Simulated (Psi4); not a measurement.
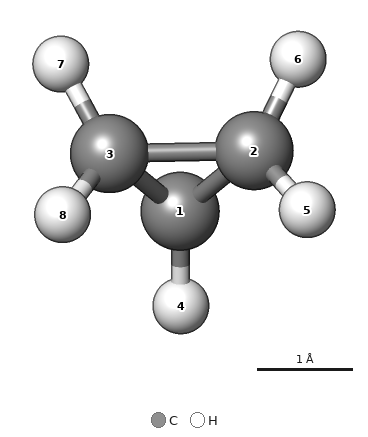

Fig. 1: The structure as given in the input (ball-and-stick view, seen at a tilt; atoms are numbered from 1 in the order of the input). Bond lengths as drawn: C–C 1.46 to 1.52 Å and C–H 1.08 to 1.09 Å.

**C$_{3}$H$_{5}$: property calculation**

C$_{3}$H$_{5}$, multiplicity 2, SMILES [CH]1CC1, computed with PBE/6-31G*, UKS (Psi4 1.11).

The geometry comes from this level: PBE0-D4/def2-TZVP.

Input (job.py):
```python
import psi4

psi4.set_memory('1600 MB')
psi4.set_num_threads(1)
psi4.core.set_output_file('psi4.out', False)

m = psi4.geometry("""
0 2
C     -0.922400    -0.237300    -0.208900
C      0.037400     0.758900     0.254400
C      0.443600    -0.691200     0.028700
H     -1.570500    -0.284700    -1.070600
H      0.388600     1.518600    -0.439000
H     -0.013700     1.097500     1.285600
H      0.653200    -1.283800     0.915000
H      1.075900    -0.935200    -0.820900
symmetry c1
""")

psi4.set_options({
    'basis': '6-31G*',
    'reference': 'uks',
    'puream': True,
    'scf_type': 'pk',
    'dft_radial_points': 150,
    'dft_spherical_points': 974,
    'maxiter': 150,
})

result, w = psi4.energy('pbe', molecule=m, return_wfn=True)
psi4.oeprop(w, 'DIPOLE', 'QUADRUPOLE', 'MULLIKEN_CHARGES', 'LOWDIN_CHARGES', title='PBE')
print(f'pbe energy: {result:.10f} Eh')
```

Run as:
```bash
python job.py
```

Output:
```
=> Loading Basis Set <=

    Name: 6-31G*
    Role: ORBITAL
    Keyword: BASIS

         ---------------------------------------------------------
                                   SCF
                              UKS Reference
                        1 Threads,   1525 MiB Core
         ---------------------------------------------------------

  ==> Geometry <==

    Molecular point group: c1
    Full point group: C1

    Geometry (in Angstrom), charge = 0, multiplicity = 2:

       Center              X                  Y                   Z               Mass
    ------------   -----------------  -----------------  -----------------  -----------------
         C           -0.806434434783    -0.190468580986    -0.227406328420    12.000000000000
         C            0.153365565217     0.805731419014     0.235893671580    12.000000000000
         C            0.559565565217    -0.644368580986     0.010193671580    12.000000000000
         H           -1.454534434783    -0.237868580986    -1.089106328420     1.007825032230
         H            0.504565565217     1.565431419014    -0.457506328420     1.007825032230
         H            0.102265565217     1.144331419014     1.267093671580     1.007825032230
         H            0.769165565217    -1.236968580986     0.896493671580     1.007825032230
         H            1.191865565217    -0.888368580986    -0.839406328420     1.007825032230

  Running in c1 symmetry.

  Rotational constants: A =      0.79938  B =      0.70050  C =      0.44549 [cm^-1]
  Rotational constants: A =  23964.71314  B =  21000.44366  C =  13355.33361 [MHz]
  Nuclear repulsion =   69.463268010834852

  Charge       = 0
  Multiplicity = 2
  Electrons    = 23
  Nalpha       = 12
  Nbeta        = 11

  ==> Algorithm <==

  SCF Algorithm Type is PK.
  DIIS enabled.
  MOM disabled.
  Fractional occupation disabled.
  Guess Type is SAD.
  Energy threshold   = 1.00e-06
  Density threshold  = 1.00e-06
  Integral threshold = 1.00e-12

  ==> Primary Basis <==

  Basis Set: 6-31G*
    Blend: 6-31G*
    Number of shells: 28
    Number of basis functions: 52
    Number of Cartesian functions: 55
    Spherical Harmonics?: true
    Max angular momentum: 2

  ==> DFT Potential <==

   => LibXC <=

    Version 7.1.2

   => Composite Functional: PBE <=

    PBE GGA Exchange-Correlation Functional

    Deriv               =              1
    GGA                 =           TRUE
    Meta                =          FALSE

    Exchange Hybrid     =          FALSE
    MP2 Hybrid          =          FALSE

   => Exchange Functionals <=

    1.0000     XC_GGA_X_PBE

   => Correlation Functionals <=

    1.0000     XC_GGA_C_PBE

   => LibXC Density Thresholds  <==

    XC_GGA_C_PBE:  1.00E-12
    XC_GGA_X_PBE:  1.00E-15

   => Molecular Quadrature <=

    Radial Scheme          =       TREUTLER
    Pruning Scheme         =           NONE
    Nuclear Scheme         =       TREUTLER

    Blocking Scheme        =         OCTREE
    BS radius alpha        =              1
    Pruning alpha          =              1
    Radial Points          =            150
    Spherical Points       =            974
    Total Points           =        1095548
    Total Blocks           =           7274
    Max Points             =            256
    Max Functions          =             52
    Weights Tolerance      =       1.00E-15

  ==> Integral Setup <==

  Using in-core PK algorithm.
   Calculation information:
      Number of atoms:                   8
      Number of AO shells:              28
      Number of primitives:             65
      Number of atomic orbitals:        55
      Number of basis functions:        52

      Integral cutoff                 1.00e-12
      Number of threads:                 1

  Performing in-core PK
  Using 1900262 doubles for integral storage.
  We computed 82613 shell quartets total.
  Whereas there are 82621 unique shell quartets.

  ==> DiskJK: Disk-Based J/K Matrices <==

    J tasked:                  Yes
    K tasked:                   No
    wK tasked:                  No
    Memory [MiB]:               55
    Schwarz Cutoff:          1E-12

  Cached 50.0% of DFT collocation blocks in 0.776 [GiB].

  Minimum eigenvalue in the overlap matrix is 7.9989633625E-03.
  Reciprocal condition number of the overlap matrix is 1.5302886123E-03.
    Using symmetric orthogonalization.

  ==> Pre-Iterations <==

  SCF Guess: Superposition of Atomic Densities via on-the-fly atomic UHF (no occupation information).

   -------------------------
    Irrep   Nso     Nmo
   -------------------------
     A         52      52
   -------------------------
    Total      52      52
   -------------------------

  ==> Iterations <==

                        Total Energy        Delta E     RMS |[F,P]|

   @UKS iter SAD:  -116.76161299144769   -1.16762e+02   0.00000e+00
   @UKS iter   1:  -116.72798443221848    3.36286e-02   1.42699e-02 DIIS/ADIIS
   @UKS iter   2:  -116.39582847630456    3.32156e-01   2.04236e-02 DIIS/ADIIS
   @UKS iter   3:  -117.04163338926023   -6.45805e-01   8.01769e-04 DIIS/ADIIS
   @UKS iter   4:  -117.04181234912514   -1.78960e-04   7.41404e-04 DIIS/ADIIS
   @UKS iter   5:  -117.04259431009325   -7.81961e-04   1.59453e-04 DIIS/ADIIS
   @UKS iter   6:  -117.04262940530012   -3.50952e-05   1.51564e-05 DIIS
   @UKS iter   7:  -117.04263000042093   -5.95121e-07   4.66206e-06 DIIS
   @UKS iter   8:  -117.04263004451778   -4.40969e-08   1.69879e-06 DIIS
   @UKS iter   9:  -117.04263004975817   -5.24039e-09   3.52418e-07 DIIS
  Energy and wave function converged.

  ==> Post-Iterations <==

   Electrons on quadrature grid:
      Nalpha   =   11.9999999970 ; deviation = -2.956e-09
      Nbeta    =   10.9999999975 ; deviation = -2.468e-09
      Ntotal   =   22.9999999946 ; deviation = -5.424e-09

   @Spin Contamination Metric:   2.827752855E-03
   @S^2 Expected:                7.500000000E-01
   @S^2 Observed:                7.528277529E-01
   @S   Expected:                5.000000000E-01
   @S   Observed:                5.000000000E-01

    Orbital Energies [Eh]
    ---------------------

    Alpha Occupied:

       1A     -9.902281     2A     -9.890627     3A     -9.890608
       4A     -0.783508     5A     -0.539252     6A     -0.516576
       7A     -0.436660     8A     -0.413248     9A     -0.320165
      10A     -0.267386    11A     -0.263239    12A     -0.167474

    Alpha Virtual:

      13A      0.090113    14A      0.093222    15A      0.118390
      16A      0.135207    17A      0.152103    18A      0.199592
      19A      0.224598    20A      0.250331    21A      0.455020
      22A      0.512914    23A      0.515967    24A      0.522482
      25A      0.566026    26A      0.582262    27A      0.636759
      28A      0.664578    29A      0.714045    30A      0.744261
      31A      0.811840    32A      0.858736    33A      0.870354
      34A      0.887546    35A      0.925449    36A      1.068729
      37A      1.240326    38A      1.431355    39A      1.605173
      40A      1.738202    41A      1.740113    42A      1.771710
      43A      1.840096    44A      1.953265    45A      1.989795
      46A      2.186356    47A      2.187060    48A      2.391788
      49A      2.405653    50A      2.417825    51A      2.506550
      52A      2.715967

    Beta Occupied:

       1A     -9.890925     2A     -9.890901     3A     -9.888938
       4A     -0.772899     5A     -0.536346     6A     -0.498989
       7A     -0.429659     8A     -0.401571     9A     -0.316270
      10A     -0.257886    11A     -0.256840

    Beta Virtual:

      12A     -0.082987    13A      0.095850    14A      0.103187
      15A      0.121959    16A      0.144115    17A      0.160796
      18A      0.202957    19A      0.228822    20A      0.263574
      21A      0.465888    22A      0.520854    23A      0.522646
      24A      0.564067    25A      0.587276    26A      0.594859
      27A      0.647540    28A      0.673375    29A      0.732147
      30A      0.750875    31A      0.816811    32A      0.865610
      33A      0.878100    34A      0.892128    35A      0.939617
      36A      1.090593    37A      1.242728    38A      1.455436
      39A      1.613315    40A      1.764434    41A      1.764881
      42A      1.788758    43A      1.848710    44A      1.984687
      45A      2.025388    46A      2.188417    47A      2.202252
      48A      2.409291    49A      2.420878    50A      2.428045
      51A      2.537683    52A      2.726896

    Final Occupation by Irrep:
              A
    DOCC [    11 ]
    SOCC [     1 ]
    NA   [    12 ]
    NB   [    11 ]

  @UKS Final Energy:  -117.04263004975817

   => Energetics <=

    Nuclear Repulsion Energy =             69.4632680108348524
    One-Electron Energy =                -293.6225585445391175
    Two-Electron Energy =                 125.0886511459572432
    DFT Exchange-Correlation Energy =     -17.9719906620111303
    Empirical Dispersion Energy =           0.0000000000000000
    VV10 Nonlocal Energy =                  0.0000000000000000
    Total Energy =                       -117.0426300497581735

  UHF NO Occupations:
  HONO-2 :   10  A 1.9995928
  HONO-1 :   11  A 1.9993263
  HONO-0 :   12  A 1.0000000
  LUNO+0 :   13  A 0.0006737
  LUNO+1 :   14  A 0.0004072
  LUNO+2 :   15  A 0.0001908
  LUNO+3 :   16  A 0.0001085

Computation Completed

Properties will be evaluated at   0.000000,   0.000000,   0.000000 [a0]

Properties computed using the SCF density matrix

 Multipole Moments:

 ------------------------------------------------------------------------------------
     Multipole            Electronic (a.u.)      Nuclear  (a.u.)        Total (a.u.)
 ------------------------------------------------------------------------------------

 L = 1.  Multiply by 2.5417464519 to convert [e a0] to [Debye]
 Dipole X            :         -0.8719627            1.0437109            0.1717482
 Dipole Y            :         -0.2567066            0.3248867            0.0681801
 Dipole Z            :          0.0796616           -0.2085229           -0.1288613
 Magnitude           :                                                    0.2252803

 ------------------------------------------------------------------------------------

	total time  =         22 seconds =       0.37 minutes

Properties will be evaluated at   0.000000,   0.000000,   0.000000 [a0]

Properties computed using the PBE density matrix

 Multipole Moments:

 ------------------------------------------------------------------------------------
     Multipole            Electronic (a.u.)      Nuclear  (a.u.)        Total (a.u.)
 ------------------------------------------------------------------------------------

 L = 1.  Multiply by 2.5417464519 to convert [e a0] to [Debye]
 Dipole X            :         -0.8719627            1.0437109            0.1717482
 Dipole Y            :         -0.2567066            0.3248867            0.0681801
 Dipole Z            :          0.0796616           -0.2085229           -0.1288613
 Magnitude           :                                                    0.2252803

 L = 2.  Multiply by 1.3450342976 to convert [e a0^2] to [Debye ang]
 Quadrupole XX       :        -51.6108604           36.8344658          -14.7763946
 Quadrupole XY       :          4.2744563           -4.4914732           -0.2170169
 Quadrupole XZ       :         -8.6385447            9.0119216            0.3733769
 Quadrupole YY       :        -59.7552490           45.4957052          -14.2595439
 Quadrupole YZ       :         -7.1739023            7.1081529           -0.0657494
 Quadrupole ZZ       :        -31.5201440           18.4055364          -13.1146075
 Traceless XX        :         -3.9821093            3.2558967           -0.7262126
 Traceless YY        :        -12.1264979           11.9171360           -0.2093619
 Traceless ZZ        :         16.1086072          -15.1730327            0.9355745

 ------------------------------------------------------------------------------------
  Mulliken Charges: (a.u.)
   Center  Symbol    Alpha    Beta     Spin     Total
       1     C     3.55420  2.58051  0.97369 -0.13471
       2     C     3.15763  3.19180 -0.03416 -0.34943
       3     C     3.15764  3.19179 -0.03416 -0.34943
       4     H     0.41021  0.43902 -0.02881  0.15078
       5     H     0.42976  0.40323  0.02653  0.16702
       6     H     0.43041  0.39521  0.03520  0.17437
       7     H     0.43041  0.39522  0.03519  0.17437
       8     H     0.42974  0.40323  0.02652  0.16703

   Total alpha = 12.00000, Total beta = 11.00000, Total charge = -0.00000

  Lowdin Charges: (a.u.)
   Center  Symbol    Alpha    Beta     Spin     Total
       1     C     3.52217  2.62964  0.89253 -0.15181
       2     C     3.13893  3.13347  0.00546 -0.27240
       3     C     3.13893  3.13347  0.00546 -0.27240
       4     H     0.42621  0.43846 -0.01226  0.13533
       5     H     0.44355  0.41916  0.02439  0.13728
       6     H     0.44334  0.41331  0.03002  0.14335
       7     H     0.44333  0.41331  0.03002  0.14335
       8     H     0.44354  0.41917  0.02437  0.13729

  Total alpha = 12.00000, Total beta = 11.00000, Total charge = -0.00000
```

Standard output:
```
pbe energy: -117.0426300498 Eh
```

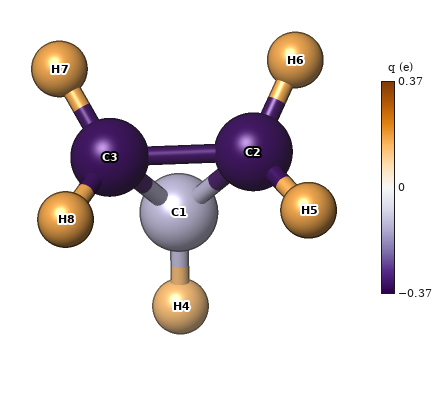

Fig. 2: Mulliken charges, as the colour of each atom (ball-and-stick view, seen at a tilt; atoms are numbered from 1 in the order of the input). By element: C −0.35 to −0.13 and H +0.15 to +0.17 e.

Key numbers:

```tsv
quantity	value
outcome	converged
total energy	−117.042630 hartree
basis functions	52
⟨S²⟩	0.753
dipole moment	0.57 D
hardware	1 thread of Intel Xeon (Granite Rapids), 64 GiB of memory available, shared host
wall time	24 s
peak memory	1.1 GiB
```
